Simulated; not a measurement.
C₄H₉NOSi

```xyz
16

C     1.9816   -1.5152    1.7350
C     0.9713   -0.8164    0.8786
C     1.0403    0.4487    0.4810
C     0.0156    1.1097   -0.3691
O     0.1561    2.2600   -0.6773
Si   -1.5836    0.2238   -1.0449
N    -2.5483    1.2834   -1.9890
H     1.5164   -1.8823    2.6529
H     2.3896   -2.3841    1.2133
H     2.8048   -0.8546    2.0041
H     0.1221   -1.4226    0.5743
H     1.8741    1.0828    0.7670
H    -2.3721   -0.2548    0.1145
H    -1.1576   -0.9243   -1.8788
H    -2.2070    1.5842   -2.8822
H    -3.0262    2.0389   -1.5354
```

Method: RHF/def2-SVP.

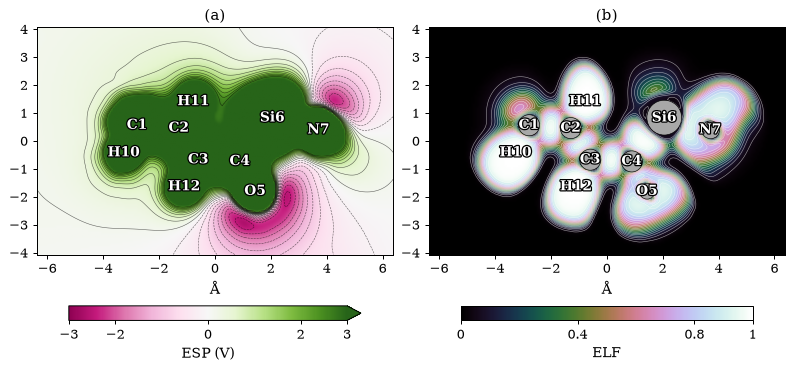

Figure 1. (a) electrostatic potential; (b) ELF on the plane of atoms C4, Si6 and N7. Grey discs cover the atomic cores in the ELF map.

Question: What does the map show?

Answer: Atoms in the plane: C, O, Si, N and H.
C–O (1.20 Å): the ELF peaks at about 0.85 between the atoms (a short, multiple covalent bond).
C–C (1.33 Å): the ELF peaks at about 0.95 between the atoms: a short, multiple covalent bond.
Si–N (1.72 Å): the ELF peaks at about 0.95 between the atoms (a polar covalent bond).
C–Si (1.95 Å): the ELF peaks at about 1 between the atoms, as expected for a covalent bond.
C–C (1.49 Å): the ELF peaks at about 1 between the atoms (a covalent bond).
The ELF also peaks beside O5 and N7, away from the bonds: lone-pair regions.
In this plane, outside the dense part of the molecule, the potential is most negative (−2.6 V) near O5.

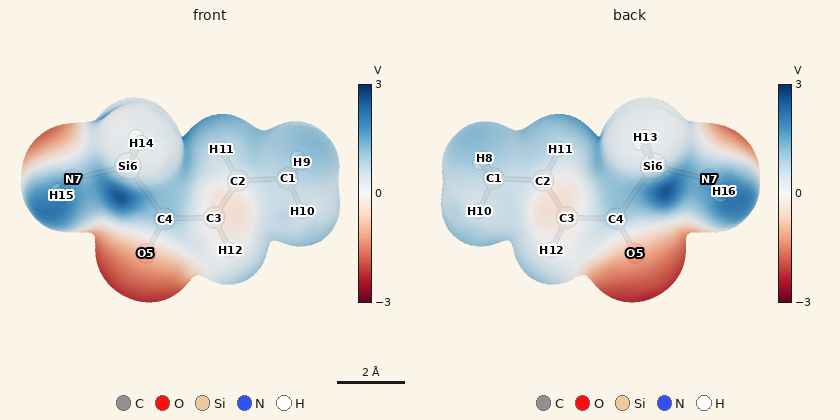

Figure 2. The electrostatic potential painted on the density surface at 0.004 e/bohr³, seen from the front and from behind; red is negative and blue positive.

Question: Which sites attract a positive test charge, and which a negative one?

Answer: A positive charge is drawn to the negative regions and a negative charge to the positive ones. The most negative region (about −2.2 V, or −51 kcal/mol for a unit charge) lies over O5, the most positive (about +2.4 V, or +55 kcal/mol for a unit charge) over Si6. O5 is a likely acceptor of a hydrogen bond.

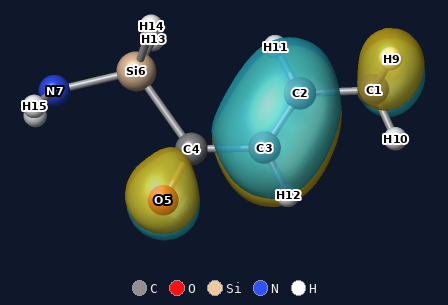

Figure 3. The HOMO−1 at ±0.08 Å⁻³ᐟ² (yellow and cyan are the two phases), seen across its widest extent.

Question: What is the character of this orbital?

Answer: It lies mainly on C3 (about 35 %), C2 (about 30 %) and O5 (about 10 %); π-bonding across C3–C2. Its energy is −10.25 eV.

Cost: the run behind this (16 atoms in its input) took 25 s of wall time on 2 threads of Intel Xeon Platinum 8488C (Sapphire Rapids), with a peak memory of 0.43 GiB. The command was `dft run input.yaml --threads 2 --pin off --max-ram 3072MiB --backend cpu --events-out ev --progress --plain --runs-dir out`. The host was shared, so the time is rough. The program was a development build.
